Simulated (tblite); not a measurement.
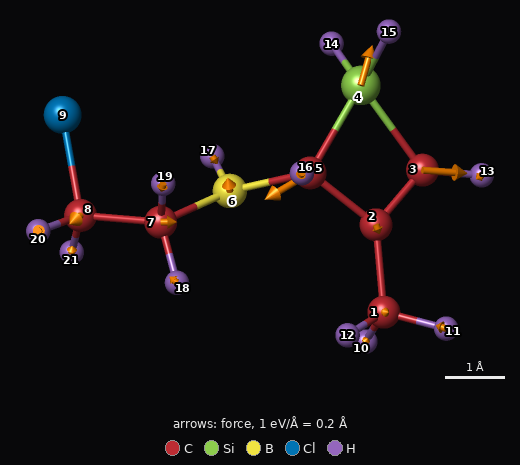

Starting geometry of C$_{6}$H$_{12}$BClSi with the computed forces as orange arrows. The picture is a ball-and-stick view, seen face on.

The calculation used tblite, GFN2-xTB geometry optimisation, gas phase. 

Is this structure relaxed? If not, where do the atoms go?

It isn't relaxed: the largest force vector, on C5, is 4.91 eV/Å. The final displacements have little in common with the starting forces (cosine between the two patterns 0.07). Over 163 geometry steps the energy falls by 1.222 eV. The largest move after the best rigid fit is that of H17, 1.59 Å. By element the largest moves are H 1.59 Å, Cl 0.96 Å, B 0.63 Å, C 0.58 Å, Si 0.49 Å. Near-neighbour distances that change, for instance: Si4–C5 1.810 → 1.983 Å, C5–B6 1.598 → 1.526 Å, C3–Si4 1.816 → 1.874 Å, C8–H20 1.127 → 1.091 Å. Bond angles that change, for instance: C3–C2–C5 97.4° → 106.2°, Si4–C5–B6 115.1° → 106.7°, B6–C7–H19 104.2° → 112.1°. Among other motions, torsion angles change about C1–C2 by about 30°. The run took 2.9 s on 1 thread of Arm Neoverse N1 (shared host).
